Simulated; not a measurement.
## Geometry relaxation of SnH6F2 (part 1 of 2)

- system: SnH6F2
- method: RKS B3LYP/def2-SVP

The input holds or restrains some coordinates. It belongs to a series of runs on one base structure; here: pulled along the bonds that form and break, towards end B.

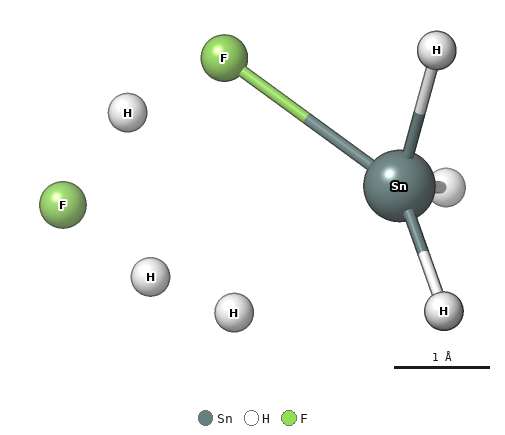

The structure as given in the input (ball-and-stick view, seen at a tilt). Sticks mark near contacts. Bond lengths as drawn: F–Sn 2.33 Å and H–Sn 1.69 to 1.73 Å.

The input
```yaml
crystal:
  periodic: [false, false, false]
  atoms:
    - { symbol: Sn, position_ang: [-0.4079, 0.1894, -1.2145] }
    - { symbol: H, position_ang: [0.204, -1.3508, 0.2978] }
    - { symbol: H, position_ang: [0.2459, -0.9518, -2.3414] }
    - { symbol: H, position_ang: [-2.0279, 0.0356, -0.7529] }
    - { symbol: H, position_ang: [0.0073, 1.732, -1.7823] }
    - { symbol: H, position_ang: [0.5249, 0.5946, 1.6614] }
    - { symbol: F, position_ang: [0.1534, 1.2894, 0.7611] }
    - { symbol: H, position_ang: [0.496, -1.0881, 1.1953] }
    - { symbol: F, position_ang: [0.8043, -0.4502, 2.1756] }
basis:
  gaussian: { orbitals: def2-SVP }
hamiltonian:
  xc: b3lyp
relax:
  f_tol: 0.15
  max_steps: 25
  restrain:
    - { distance: [0, 6], at: 1.96, k: 30.0 }
    - { distance: [5, 8], at: 0.88, k: 30.0 }
    - { distance: [7, 1], at: 0.62, k: 30.0 }
    - { distance: [0, 1], at: 3.0, k: 30.0 }
    - { distance: [5, 6], at: 2.18, k: 30.0 }
    - { distance: [7, 8], at: 2.18, k: 30.0 }
output:
  orbitals: {}
```

Hardware: 2 threads of Arm Neoverse N1, 24 GiB of memory available, shared host.

Run as:
```bash
dft run input.yaml --threads 2 --pin off --max-ram 3072MiB --backend cpu --events-out ev --progress --plain --runs-dir out
```

Output
```
The last accepted step is kept in [file] (removed where the run ends without a failure and the disk answers)
Engine: dft, aarch64-unknown-linux-gnu
Functional definition: B3LYP
  parameter a0 = 0.2
  parameter ax = 0.72
  parameter ac = 0.81
  exchange = (1 - a0 - ax)*slater_x + ax*b88_x + a0*exact_x
  correlation = (1 - ac)*vwn_rpa_c + ac*lyp_c
984 factors; integrals over basis functions are off by at most 4.4e-4 eV
mean field evaluation 1: about -11355.8236 eV, gradient 4.1e1 eV
mean field evaluation 2: about -11351.1966 eV, gradient 6.8e1 eV
mean field evaluation 4: about -11358.5360 eV, gradient 2.8e0 eV
mean field evaluation 8: about -11358.5639 eV, gradient 2.4e-2 eV
mean field -11358.56386320 eV, -417.4195228616 hartree, gradient 3.3e-5 eV, S^2 0.000000; 0 other end points of the search recorded, 0 dependent functions left out
the calculation of the forces begins
reference -11358.56411441 eV, -417.4195320932 hartree; 23, 23 occupied and 61, 61 virtual orbitals, 984 factors
relax step   1: F+E_penalty+E_count = -11358.56386320 eV  Δ(F+E_penalty+E_count) = +0.000e0 eV  max|allowed force component| = 1.295e0 eV/Å  E_restraint = 42.72704860 eV  max|allowed force component, restraints' pulls added| = 3.407e1 eV/Å  Δτ_max = 0.0000 Å  (24 SCF iters, accepted)
  distance Sn 0 - F 6 = 2.3298 Å
  distance H 5 - F 8 = 1.1975 Å
  distance H 7 - H 1 = 0.9797 Å
  distance Sn 0 - H 1 = 2.2436 Å
  distance H 5 - F 6 = 1.1964 Å
  distance H 7 - F 8 = 1.2095 Å
these checks for a lower state are left out or cut short: starts, cluster_reference, orbital_swaps, neighbouring_geometries, increment
984 factors; integrals over basis functions are off by at most 3.2e-4 eV
mean field evaluation 16: about -11358.6878 eV, gradient 1.9e0 eV
mean field -11358.73338486 eV, -417.4257526676 hartree, gradient 7.2e-6 eV, S^2 0.000000; 0 other end points of the search recorded, 0 dependent functions left out
the calculation of the forces begins
reference -11358.73363867 eV, -417.4257619948 hartree; 23, 23 occupied and 61, 61 virtual orbitals, 984 factors
relax step   2: F+E_penalty+E_count = -11358.73338486 eV  Δ(F+E_penalty+E_count) = -1.695e-1 eV  max|allowed force component| = 2.854e0 eV/Å  E_restraint = 17.00615251 eV  max|allowed force component, restraints' pulls added| = 2.116e1 eV/Å  Δτ_max = 0.1947 Å  (34 SCF iters, accepted)
  distance Sn 0 - F 6 = 2.1596 Å
  distance H 5 - F 8 = 1.0456 Å
  distance H 7 - H 1 = 0.7232 Å
  distance Sn 0 - H 1 = 2.5757 Å
  distance H 5 - F 6 = 1.5102 Å
  distance H 7 - F 8 = 1.5265 Å
these checks for a lower state are left out or cut short: starts, cluster_reference, orbital_swaps, neighbouring_geometries, increment
984 factors; integrals over basis functions are off by at most 2.9e-4 eV
mean field -11358.34530294 eV, -417.4114909200 hartree, gradient 2.1e-5 eV, S^2 0.000000; 0 other end points of the search recorded, 0 dependent functions left out
the calculation of the forces begins
reference -11358.34555489 eV, -417.4115001789 hartree; 23, 23 occupied and 61, 61 virtual orbitals, 984 factors
relax step   3: F+E_penalty+E_count = -11358.34530294 eV  Δ(F+E_penalty+E_count) = +3.881e-1 eV  max|allowed force component| = 6.370e0 eV/Å  E_restraint = 3.85542855 eV  max|allowed force component, restraints' pulls added| = 1.216e1 eV/Å  Δτ_max = 0.1945 Å  (33 SCF iters, accepted)
  distance Sn 0 - F 6 = 2.0145 Å
  distance H 5 - F 8 = 0.8534 Å
  distance H 7 - H 1 = 0.6258 Å
  distance Sn 0 - H 1 = 2.7579 Å
  distance H 5 - F 6 = 1.8789 Å
  distance H 7 - F 8 = 1.8574 Å
these checks for a lower state are left out or cut short: starts, cluster_reference, orbital_swaps, neighbouring_geometries, increment
984 factors; integrals over basis functions are off by at most 2.8e-4 eV
mean field evaluation 32: about -11358.9767 eV, gradient 1.8e-1 eV
mean field -11358.99621588 eV, -417.4354115294 hartree, gradient 1.1e-5 eV, S^2 0.000000; 0 other end points of the search recorded, 0 dependent functions left out
the calculation of the forces begins
reference -11358.99647006 eV, -417.4354208705 hartree; 23, 23 occupied and 61, 61 virtual orbitals, 984 factors
relax step   4: F+E_penalty+E_count = -11358.99621588 eV  Δ(F+E_penalty+E_count) = -6.509e-1 eV  max|allowed force component| = 3.375e0 eV/Å  E_restraint = 0.35774315 eV  max|allowed force component, restraints' pulls added| = 3.331e0 eV/Å  Δτ_max = 0.1963 Å  (28 SCF iters, accepted)
  distance Sn 0 - F 6 = 1.9671 Å
  distance H 5 - F 8 = 0.9121 Å
  distance H 7 - H 1 = 0.6677 Å
  distance Sn 0 - H 1 = 2.9402 Å
  distance H 5 - F 6 = 2.0803 Å
  distance H 7 - F 8 = 2.0964 Å
these checks for a lower state are left out or cut short: starts, cluster_reference, orbital_swaps, neighbouring_geometries, increment
984 factors; integrals over basis functions are off by at most 3.0e-4 eV
mean field -11359.45241638 eV, -417.4521765887 hartree, gradient 1.2e-5 eV, S^2 0.000000; 0 other end points of the search recorded, 0 dependent functions left out
the calculation of the forces begins
reference -11359.45267299 eV, -417.4521860187 hartree; 23, 23 occupied and 61, 61 virtual orbitals, 984 factors
relax step   5: F+E_penalty+E_count = -11359.45241638 eV  Δ(F+E_penalty+E_count) = -4.562e-1 eV  max|allowed force component| = 2.052e0 eV/Å  E_restraint = 0.12182349 eV  max|allowed force component, restraints' pulls added| = 6.759e-1 eV/Å  Δτ_max = 0.1947 Å  (28 SCF iters, accepted)
  distance Sn 0 - F 6 = 1.9648 Å
  distance H 5 - F 8 = 0.9118 Å
  distance H 7 - H 1 = 0.6968 Å
  distance Sn 0 - H 1 = 3.0138 Å
  distance H 5 - F 6 = 2.1490 Å
  distance H 7 - F 8 = 2.1860 Å
these checks for a lower state are left out or cut short: starts, cluster_reference, orbital_swaps, neighbouring_geometries, increment
984 factors; integrals over basis functions are off by at most 3.4e-4 eV
mean field -11359.74527544 eV, -417.4629389605 hartree, gradient 7.8e-6 eV, S^2 0.000000; 0 other end points of the search recorded, 0 dependent functions left out
the calculation of the forces begins
reference -11359.74553396 eV, -417.4629484609 hartree; 23, 23 occupied and 61, 61 virtual orbitals, 984 factors
relax step   6: F+E_penalty+E_count = -11359.74527544 eV  Δ(F+E_penalty+E_count) = -2.929e-1 eV  max|allowed force component| = 1.600e0 eV/Å  E_restraint = 0.15372385 eV  max|allowed force component, restraints' pulls added| = 5.369e-1 eV/Å  Δτ_max = 0.1958 Å  (28 SCF iters, accepted)
  distance Sn 0 - F 6 = 1.9712 Å
  distance H 5 - F 8 = 0.9146 Å
  distance H 7 - H 1 = 0.7101 Å
  distance Sn 0 - H 1 = 3.0096 Å
  distance H 5 - F 6 = 2.1532 Å
  distance H 7 - F 8 = 2.1791 Å
these checks for a lower state are left out or cut short: starts, cluster_reference, orbital_swaps, neighbouring_geometries, increment
984 factors; integrals over basis functions are off by at most 3.8e-4 eV
mean field -11359.84491288 eV, -417.4666005689 hartree, gradient 1.9e-5 eV, S^2 0.000000; 0 other end points of the search recorded, 0 dependent functions left out
the calculation of the forces begins
reference -11359.84517211 eV, -417.4666100955 hartree; 23, 23 occupied and 61, 61 virtual orbitals, 984 factors
relax step   7: F+E_penalty+E_count = -11359.84491288 eV  Δ(F+E_penalty+E_count) = -9.964e-2 eV  max|allowed force component| = 1.787e0 eV/Å  E_restraint = 0.13392547 eV  max|allowed force component, restraints' pulls added| = 2.554e-1 eV/Å  Δτ_max = 0.1998 Å  (28 SCF iters, accepted)
  distance Sn 0 - F 6 = 1.9660 Å
  distance H 5 - F 8 = 0.9139 Å
  distance H 7 - H 1 = 0.7063 Å
  distance Sn 0 - H 1 = 3.0072 Å
  distance H 5 - F 6 = 2.1647 Å
  distance H 7 - F 8 = 2.1823 Å
these checks for a lower state are left out or cut short: starts, cluster_reference, orbital_swaps, neighbouring_geometries, increment
984 factors; integrals over basis functions are off by at most 3.9e-4 eV
mean field evaluation 64: about -11359.8779 eV, gradient 8.4e-6 eV
mean field -11359.87793240 eV, -417.4678140140 hartree, gradient 8.3e-6 eV, S^2 0.000000; 0 other end points of the search recorded, 0 dependent functions left out
the calculation of the forces begins
reference -11359.87819398 eV, -417.4678236267 hartree; 23, 23 occupied and 61, 61 virtual orbitals, 984 factors
relax step   8: F+E_penalty+E_count = -11359.87793240 eV  Δ(F+E_penalty+E_count) = -3.302e-2 eV  max|allowed force component| = 1.983e0 eV/Å  E_restraint = 0.12182270 eV  max|allowed force component, restraints' pulls added| = 5.658e-2 eV/Å  Δτ_max = 0.1995 Å  (26 SCF iters, accepted)
```

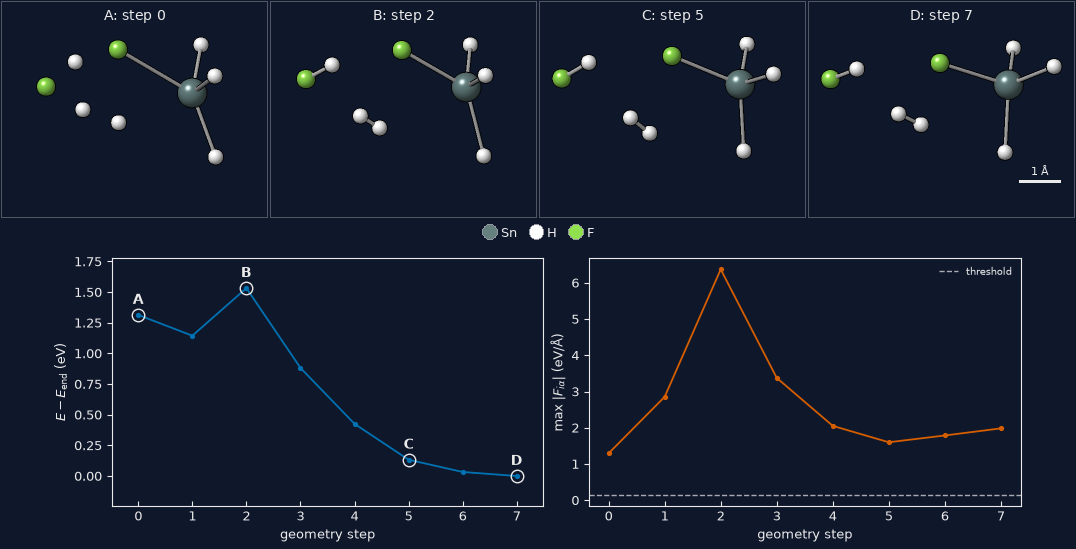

Frames of the restrained relaxation (ball-and-stick view, seen at a tilt) above the curves, on which the letters mark them (the first geometry is step 0 here and step 1 in the log).

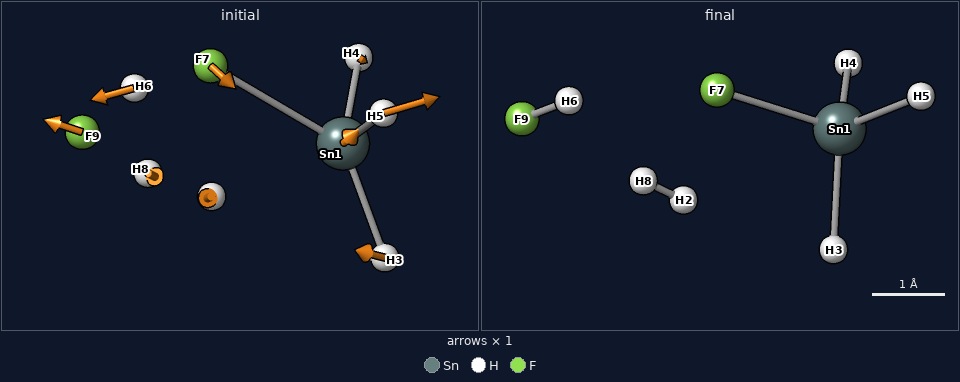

Before (left) and after (right) the restrained relaxation, at one scale (ball-and-stick view, seen at a tilt). The orange arrows give the displacements, at true length. H5 moves most after the best rigid fit: 0.84 Å. Largest moves by element: H 0.84 Å, F 0.61 Å, Sn 0.42 Å. Among the contacts that change: Sn1–F7 2.330 → 1.963 Å, H6–F9 1.198 → 0.913 Å, H2–H8 0.980 → 0.703 Å, Sn1–H5 1.695 → 1.718 Å. New bonds form: H2–H8 (0.98 → 0.70 Å), H6–F9 (1.20 → 0.91 Å). Among the angles that change: H3–Sn1–F7 140.5° → 106.7°, H5–Sn1–F7 78.2° → 102.8°, H4–Sn1–F7 92.4° → 104.8°. The energy falls by 1.314 eV in 7 geometry steps. Largest force component: 1.3 eV/Å at the start, 2 eV/Å at the end. (Atoms are counted from 1 in the order of the input.)

Run time: the B3LYP/def2-SVP relaxation behind this (9 atoms in its input) took 28 s on 2 threads of Arm Neoverse N1. The machine was shared, and the program was a development build.
